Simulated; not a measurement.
# A ladder of methods for SnH3O2 (SMILES [OH][SnH][OH])

SnH3O2: 6 atoms, total charge 0, spin state doublet. SMILES: `[OH][SnH][OH]`. Geometry: optimised at B3LYP/def2-SVP. This is one conformer, not always the lowest.

Quantity: the adiabatic ionisation energy (to the singlet cation, shapes relaxed at B3LYP/def2-SVP, no zero-point term), in eV. The values are calculated.

```csv
level,kind,program,value (eV),CPU time (all runs)
UHF/def2-TZVP (core potential),Hartree–Fock,unnamed code,7.17,4.3 s
UBLYP/def2-TZVP (core potential),GGA,unnamed code,7.56,8.6 s
U-r2SCAN/def2-TZVP (core potential),meta-GGA,unnamed code,7.69,17 s
UB3LYP/def2-TZVP (core potential),global hybrid,unnamed code,7.73,9.5 s
U-wB97M-V/def2-TZVP (core potential),range-separated hybrid,unnamed code,7.56,39 s
UB2PLYP/def2-TZVP (core potential),double hybrid,unnamed code,7.53,20 s
RPA@PBE/def2-TZVP (core potential),RPA,unnamed code,7.70,18 s
UMP2/def2-TZVP (core potential),perturbation theory,unnamed code,7.38,7.5 s
```

Spin-orbit coupling, which can split open shells on such heavy atoms by tenths of an eV, is left out. The values span 7.17 to 7.73 eV. In the correlated wave-function rows the outer d shell of Sn is correlated, in sets not made for it. In so small a basis fixed costs decide the times, and correlated methods can beat functionals. Times are those of the runs behind each value, whatever else they computed, on shared processors: orders of magnitude only.

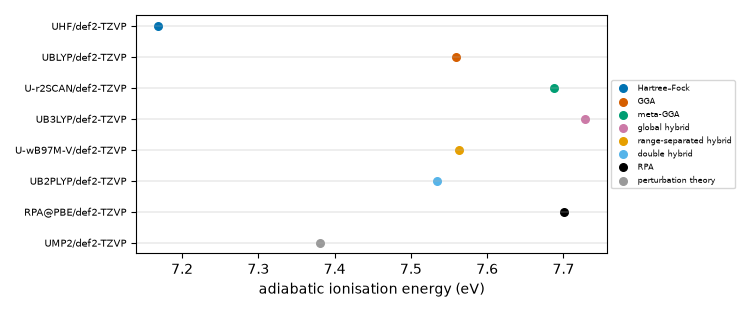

The values of the table, level by level.
